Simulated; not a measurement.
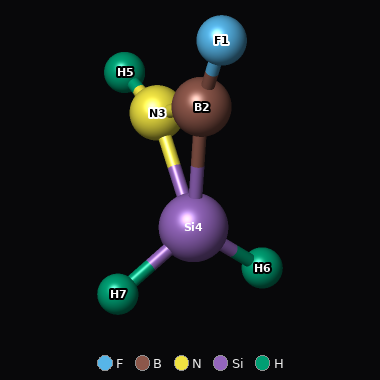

The system is BFH₃NSi (SMILES FB1N[SiH2]1) with the probe H2O; the picture shows it without the atoms that are moved over the map. 
- The probe is moved over a plane parallel to the molecule's main plane, 4.31 Å above it.
- First axis: x of the probe's O atom. Second axis: y of the probe's O atom.
- Nothing is relaxed (molecule and probe rigid, the probe upright with O nearest the plane).
- The grid has 13 × 11 points.
- Energies are in kJ/mol, from molecule and probe far apart, each relaxed in its own basis (no counterpoise correction).
- Computed with an electronic-structure code, RKS B3LYP-D4/def2-SVPD.

Range: x of the probe's O atom from −3.78 to 3.78 Å; y of the probe's O atom from −3.15 to 3.15 Å.

Question: What landscape does the calculation give?

Answer: The lowest grid point is at x of the probe's O atom = −0.63 Å, y of the probe's O atom = 0.00 Å, −3.13 kJ/mol from molecule and probe far apart, each relaxed in its own basis (no counterpoise correction). It is the only kind of minimum in the scanned range. The highest grid point, x of the probe's O atom = 3.78 Å, y of the probe's O atom = 1.26 Å, lies 4.33 kJ/mol above the lowest. Fitted over the points near the minimum, the curvatures are about 0.0068 and 0.009 eV/Å² along the soft and the stiff direction.

```tsv
y of the probe's O atom ↓, x of the probe's O atom →	−3.78	−3.15	−2.52	−1.89	−1.26	−0.63	0.00	0.63	1.26	1.89	2.52	3.15	3.78
3.15	−0.83	−1.00	−1.10	−1.11	−1.02	−0.84	−0.57	−0.22	0.16	0.53	0.80	0.95	0.99
2.52	−1.10	−1.35	−1.52	−1.55	−1.49	−1.33	−1.02	−0.60	−0.09	0.42	0.81	1.03	1.09
1.89	−1.43	−1.74	−1.93	−2.03	−2.05	−1.94	−1.64	−1.13	−0.47	0.23	0.78	1.08	1.17
1.26	−1.71	−2.04	−2.24	−2.42	−2.58	−2.57	−2.29	−1.72	−0.91	−0.03	0.68	1.08	1.20
0.63	−1.79	−2.14	−2.38	−2.65	−2.94	−3.02	−2.78	−2.20	−1.30	−0.28	0.55	1.02	1.18
0.00	−1.67	−2.06	−2.39	−2.72	−3.02	−3.13	−2.96	−2.43	−1.52	−0.47	0.40	0.92	1.11
−0.63	−1.50	−1.90	−2.29	−2.61	−2.86	−2.95	−2.82	−2.36	−1.55	−0.57	0.26	0.77	0.99
−1.26	−1.36	−1.73	−2.08	−2.38	−2.59	−2.65	−2.51	−2.12	−1.43	−0.60	0.13	0.61	0.84
−1.89	−1.26	−1.58	−1.90	−2.16	−2.34	−2.37	−2.21	−1.85	−1.28	−0.59	0.02	0.45	0.67
−2.52	−1.17	−1.46	−1.74	−1.99	−2.14	−2.14	−1.98	−1.64	−1.14	−0.58	−0.07	0.30	0.52
−3.15	−1.07	−1.33	−1.59	−1.81	−1.94	−1.94	−1.78	−1.47	−1.04	−0.57	−0.15	0.18	0.38
```

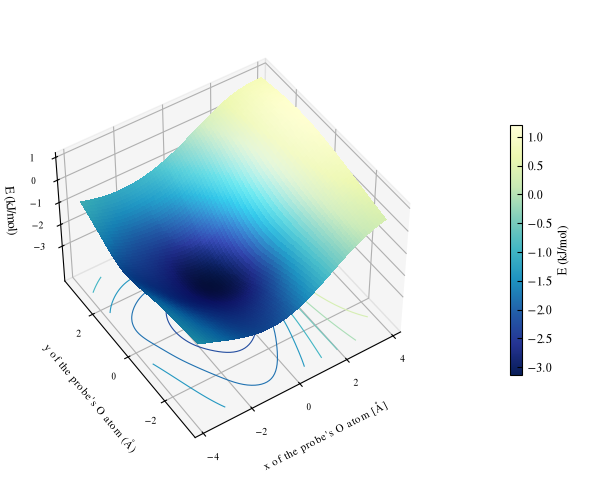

Drawn: a relief with its contours projected below. Between grid points the surface is interpolated.

Time for the 143 points that were run: 9.4 min on 1 thread of Intel(R) Xeon(R) 6975P-C (Granite Rapids), on a shared host.
